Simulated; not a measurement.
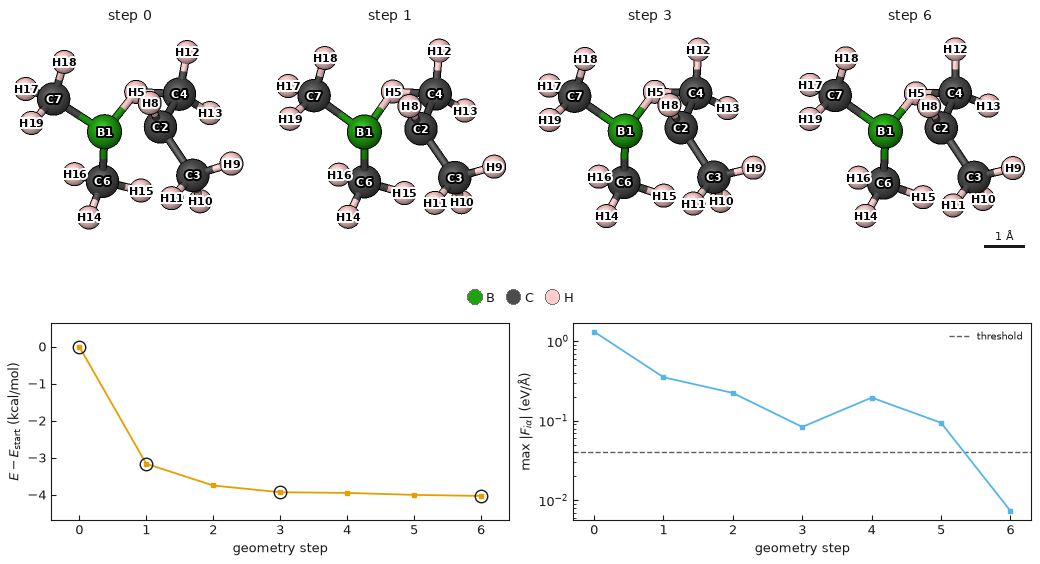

Frames of a constrained relaxation of C$_{5}$H$_{13}$B, marked on the history of the run. Style: ball-and-stick. Shown at a tilt.

The reaction that was planned forms B1–H5 and breaks B1–C2, C4–H5 (atoms numbered from 1 in input order).

Level of theory: RKS PBE0-D4/def2-SVP.

Input
```yaml
crystal:
  periodic: [false, false, false]
  atoms:
    - {symbol: B, position_ang: [-0.384500, -0.436600, -0.504700]}
    - {symbol: C, position_ang: [-0.006600, 0.629000, 0.953400]}
    - {symbol: C, position_ang: [1.281300, 0.482200, 1.725500]}
    - {symbol: C, position_ang: [-0.039800, 1.604600, -0.177900]}
    - {symbol: H, position_ang: [-0.461900, 0.867900, -1.276800]}
    - {symbol: C, position_ang: [0.817400, -1.158300, -1.263200]}
    - {symbol: C, position_ang: [-1.884100, -0.967600, -0.479200]}
    - {symbol: H, position_ang: [-0.862900, 0.715800, 1.613500]}
    - {symbol: H, position_ang: [1.492300, 1.382700, 2.307500]}
    - {symbol: H, position_ang: [2.121500, 0.294000, 1.063000]}
    - {symbol: H, position_ang: [1.200300, -0.352200, 2.420100]}
    - {symbol: H, position_ang: [-0.785700, 2.388200, -0.149800]}
    - {symbol: H, position_ang: [0.931900, 1.958700, -0.496400]}
    - {symbol: H, position_ang: [1.176000, -2.022100, -0.707900]}
    - {symbol: H, position_ang: [1.674400, -0.508500, -1.422900]}
    - {symbol: H, position_ang: [0.507800, -1.523900, -2.242600]}
    - {symbol: H, position_ang: [-2.251900, -1.289700, -1.451900]}
    - {symbol: H, position_ang: [-2.582600, -0.231900, -0.090100]}
    - {symbol: H, position_ang: [-1.943000, -1.832400, 0.180300]}
basis:
  gaussian: {orbitals: def2-SVP}
hamiltonian: {xc: pbe0, dispersion: d4}
relax: {f_tol: 0.04, max_steps: 150, escape_saddle: false, constraints: [{distance: [0, 4]}, {distance: [0, 1]}, {distance: [3, 4]}]}
```

Run as
```bash
dft run in.yaml --threads 2 --pin off --events-out ev --progress --plain --max-ram 31744MiB --backend cpu
```

Q: What happens along the run?

A: After 6 geometry steps the energy has fallen by 4.03 kcal/mol. The largest force component left free by the constraints goes from 1.3 to 0.0074 eV/Å. The largest move after the best rigid fit is that of H12, 0.30 Å. Largest moves by element: H 0.30 Å, C 0.13 Å, B 0.04 Å. Some distances before and after: C2–C4 1.494 → 1.477 Å, C3–H10 1.086 → 1.101 Å, C2–H8 1.085 → 1.096 Å, B1–C6 1.594 → 1.588 Å. Bond angles that change, for instance: C2–C4–H5 105.0° → 111.6°, H5–C4–H13 102.3° → 96.8°, H5–C4–H12 101.3° → 97.0°. The run took about 70 core-seconds on a shared host. From step 0 to 1: H12 moves most (0.20 Å), energy −3.16 kcal/mol. From step 1 to 3: H13 moves most (0.11 Å), energy −0.77 kcal/mol. From step 3 to 6: H11 moves most (0.09 Å), energy −0.10 kcal/mol.

| step | E − E(0), kcal/mol | largest force component, eV/Å |
| --- | --- | --- |
| 0 | 0.00 | 1.3161 |
| 1 | -3.16 | 0.3525 |
| 2 | -3.75 | 0.2237 |
| 3 | -3.93 | 0.0837 |
| 4 | -3.95 | 0.1956 |
| 5 | -4.00 | 0.0945 |
| 6 | -4.03 | 0.0074 |

Hardware: 2 threads of AMD EPYC 7R13. The machine was shared, and the program was a development build.
